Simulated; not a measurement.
CH5ClO2Si (SMILES OC(Cl)O[SiH3])

| atom | x (Å) | y (Å) | z (Å) |
| --- | --- | --- | --- |
| O | -1.1957 | 1.2323 | 0.1244 |
| C | -0.0576 | 0.8532 | 0.7833 |
| Cl | -0.2284 | 1.0849 | 2.5632 |
| O | 0.2746 | -0.4634 | 0.5833 |
| Si | 0.5528 | -1.1025 | -0.9277 |
| H | -1.9318 | 0.7017 | 0.4535 |
| H | 0.7350 | 1.5345 | 0.4681 |
| H | -0.7198 | -1.3532 | -1.6474 |
| H | 1.2622 | -2.3765 | -0.6826 |
| H | 1.3918 | -0.1621 | -1.7152 |

Geometry: PBE0-D4/def2-TZVP.

Method: RKS PBE0-D4/def2-TZVPP.

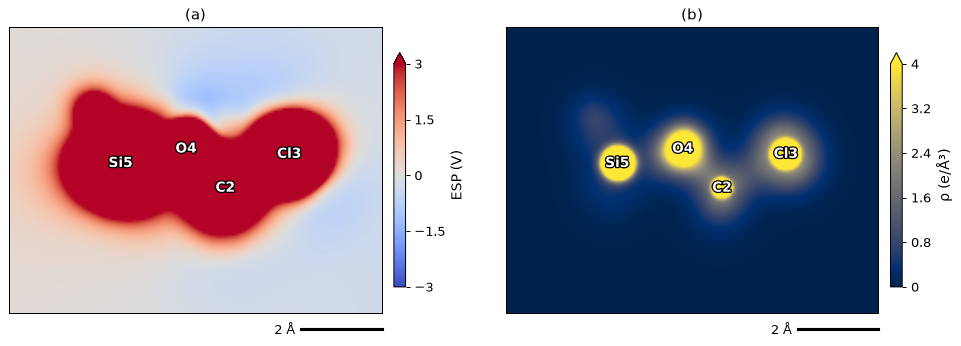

Figure 1. (a) molecular electrostatic potential; (b) electron density on the plane of atoms Cl3, C2 and O4.

> Read the bonding off the picture.

- Atoms in the plane: C, Cl, O and Si.
- C–O (1.37 Å): ρ at the midpoint is about 2.3 e/Å³, with its minimum of 2 e/Å³ about 0.5 Å from C.
- Si–O (1.66 Å): ρ is about 1.1 e/Å³ halfway.
- C–Cl (1.80 Å): ρ at the midpoint is about 1.3 e/Å³.
- In this plane, outside the dense part of the molecule, the potential is most negative (−1.2 V) near O4.

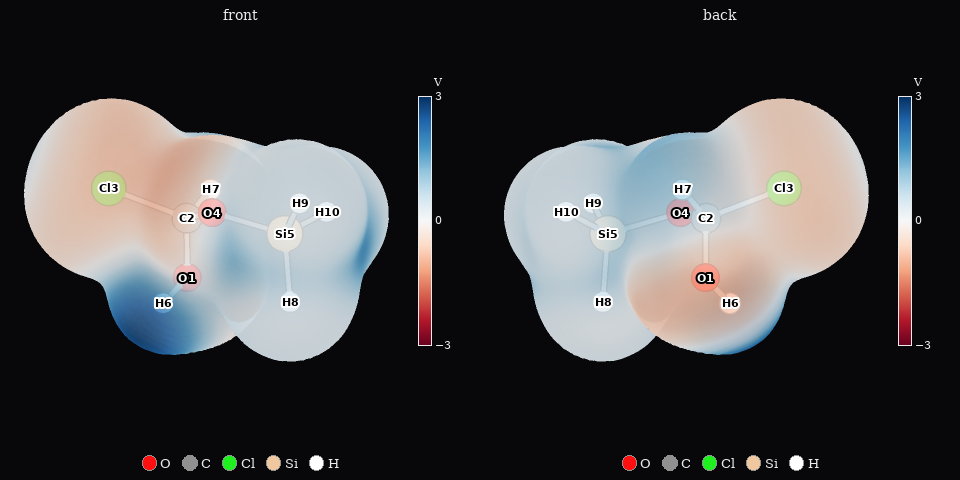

Figure 2. The electrostatic potential painted on the density surface at 0.002 e/bohr³, seen from the front and from behind; red is negative and blue positive.

> Which sites attract a positive test charge, and which a negative one?

A positive charge is drawn to the negative regions and a negative charge to the positive ones. The most negative region (about −1.0 V) lies over O1 and O4, the most positive (about +2.8 V) over H6. Cl3 shows a σ-hole: about +0.2 V at the tip opposite its bond, against about −0.5 V on its flanks.

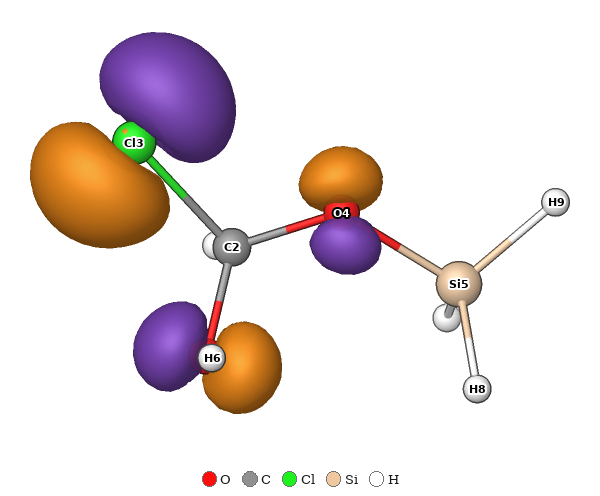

Figure 3. The HOMO at ±0.2 Å⁻³ᐟ² (orange and purple are the two phases), seen at a tilt.

> What is the character of this orbital?

By Hirshfeld shares it lies mainly on Cl3 (about 65 %), O1 (about 20 %) and O4 (about 10 %). Its energy is −8.64 eV.

Run time: the PBE0-D4/def2-TZVPP single point behind this (10 atoms in its input) took 3 s of wall time on 4 threads of Arm Neoverse V1. Launch command: `dft run in.yaml --threads 4 --pin off --events-out ev --progress --plain --max-ram 10444MiB`. The host was shared, so the time is rough. The program was a development build.
